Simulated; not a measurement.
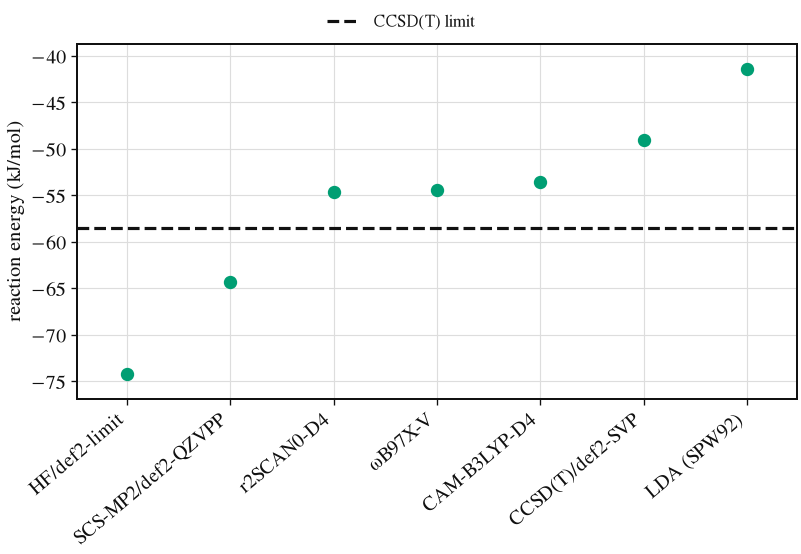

Electronic reaction energy of ZnSiH₃Cl ([SiH3][Zn][Cl]) + H₂S (S) → ZnHSCl ([SH][Zn][Cl]) + SiH₄ ([SiH4]) (SMILES in brackets) at several levels (functionals in def2-TZVPP unless a basis is named), isolated molecules at PBE0-D4 triple-zeta geometries, minima by their frequencies, no zero-point or thermal terms. The line is frozen-core CCSD(T) at the basis limit (MP2 extrapolated from triple and quadruple zeta, plus CCSD(T) less MP2 in a smaller set). Choice of cores on heavy atoms: Zn/Cu 3s3p. The distance of SCS-MP2/def2-QZVPP and CCSD(T)/def2-SVP to the limit includes basis error.

What do zero-point energy and temperature add?

Zero-point change 0.7 kJ/mol; at 298.15 K and 1 bar the CCSD(T) limit plus thermal terms gives an enthalpy of reaction of −58.9 and a free energy of −56.5 kJ/mol (harmonic PBE0-D4 modes, ideal gas).

Give the values.

| level | kJ/mol | less CCSD(T) limit |
| --- | --- | --- |
| HF/def2-limit | −74.2 | −15.8 |
| SCS-MP2/def2-QZVPP | −64.3 | −5.8 |
| r2SCAN0-D4 | −54.7 | 3.8 |
| ωB97X-V | −54.5 | 4.0 |
| CAM-B3LYP-D4 | −53.6 | 4.9 |
| CCSD(T)/def2-SVP | −49.1 | 9.4 |
| LDA (SPW92) | −41.4 | 17.1 |
| CCSD(T) limit | −58.5 | 0.0 |

Known limits of this run: no scalar relativity up to krypton.
